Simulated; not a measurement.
CH₅FN₂SSi

```yaml
atoms:
  - { symbol: N, position_ang: [0.1614, -1.1242, 0.2813] }
  - { symbol: C, position_ang: [0.6246, 0.1394, 0.2876] }
  - { symbol: S, position_ang: [2.2352, 0.4807, 1.0316] }
  - { symbol: N, position_ang: [-0.0861, 1.1356, -0.2032] }
  - { symbol: Si, position_ang: [-1.8997, 1.0406, -1.0403] }
  - { symbol: F, position_ang: [-1.6842, -0.6216, -1.5127] }
  - { symbol: H, position_ang: [0.6205, -1.8539, 0.8194] }
  - { symbol: H, position_ang: [-0.6590, -1.3108, -0.3316] }
  - { symbol: H, position_ang: [2.8333, -0.6761, 0.6201] }
  - { symbol: H, position_ang: [0.4251, 2.0193, -0.2908] }
  - { symbol: H, position_ang: [-2.5059, 0.7142, 0.3591] }
```

Method: RKS BLYP-D4/def2-SVP.

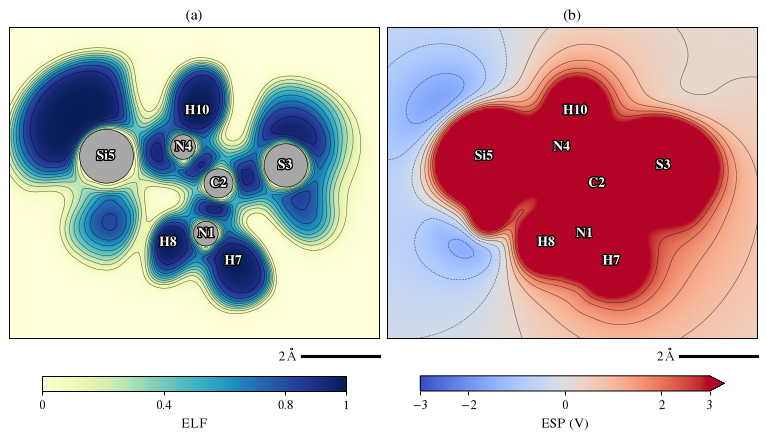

Figure 1. (a) ELF; (b) molecular electrostatic potential on the plane of atoms S3, C2 and N4. Grey discs cover the atomic cores in the ELF map.

### Describe what can be read from this map.

The section cuts through N, C, S, Si and H sites.
C–N (1.32 Å): the ELF peaks at about 0.90 between the atoms (a covalent bond).
C–S (1.81 Å): the ELF peaks at about 0.95 between the atoms; a shared electron pair.
Si–N (2.00 Å): the ELF peaks at about 0.95 between the atoms, as expected for a polar covalent bond.
N–H (1.02 Å): the ELF climbs to about 1 towards the hydrogen, as it does in any bond to H; a covalent bond by its length.
The ELF also peaks beside F6, S3 and Si5, away from the bonds: lone-pair regions.
In this plane, outside the dense part of the molecule, the potential is most negative (−1.7 V) near H11, which lies off the plane.

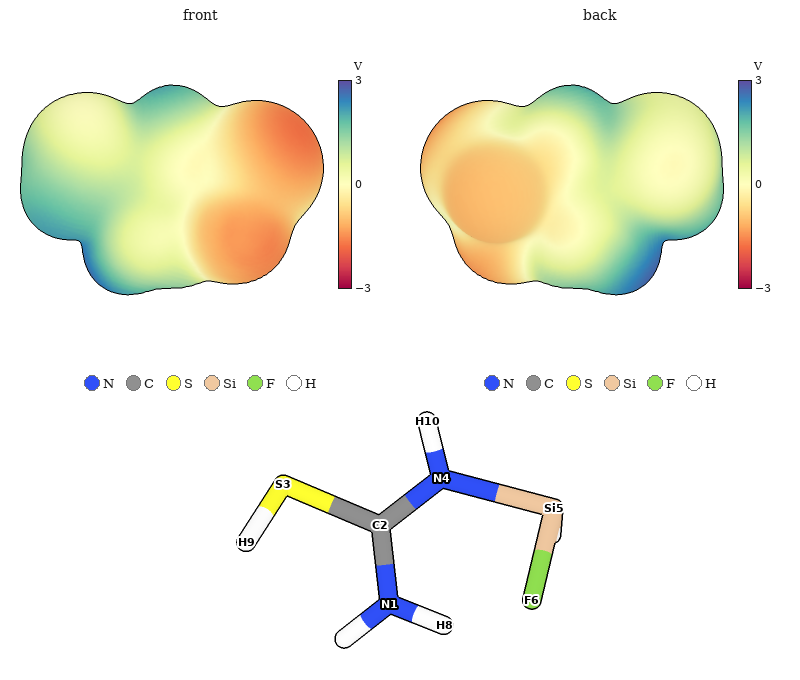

Figure 2. The electrostatic potential painted on the density surface at 0.002 e/bohr³, seen from the front and from behind; the colour scale runs from red (negative) to blue (positive). The bare structure is drawn below in the same view.

### Which sites attract a positive test charge, and which a negative one?

A positive charge is drawn to the negative regions and a negative charge to the positive ones. The most negative region (about −1.7 V) lies over F6, the most positive (about +2.7 V) over H7.

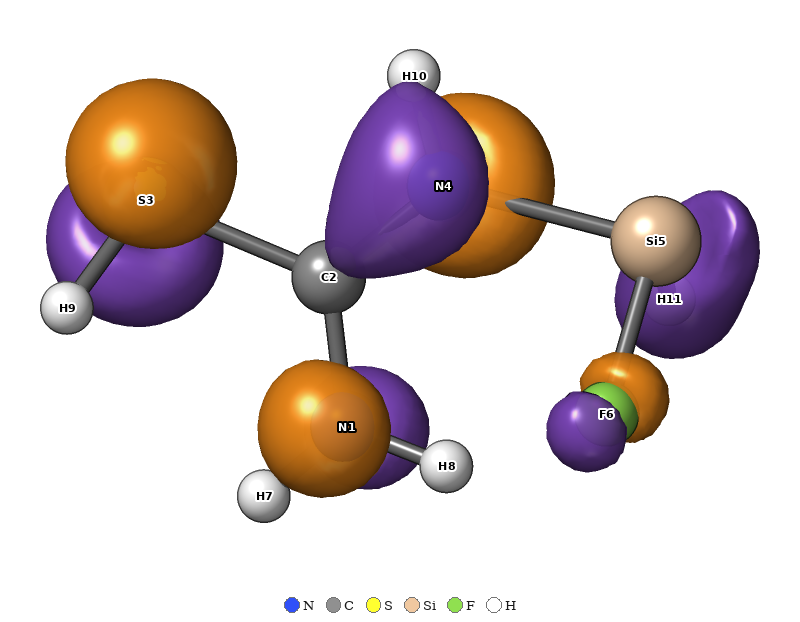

Figure 3. The HOMO−1 at ±0.15 Å⁻³ᐟ² (orange and purple are the two phases), seen across its widest extent.

### Where does this orbital lie, and at what energy?

By Hirshfeld shares it lies mainly on N4 (about 30 %), S3 (about 25 %), N1 (about 10 %), Si5 (about 10 %) and H11 (about 5 %). Its energy is −6.55 eV.

Timing: the BLYP-D4/def2-SVP relaxation behind this (11 atoms in its input) took 53 s of wall time on 2 threads of Intel Xeon at 2.6 GHz (Ice Lake), with a peak memory of 0.27 GiB. Launch command: `dft run input.yaml --threads 2 --pin off --max-ram 3072MiB --backend cpu --events-out ev --progress --plain --runs-dir out`. The host was shared with other jobs. The program was a development build.
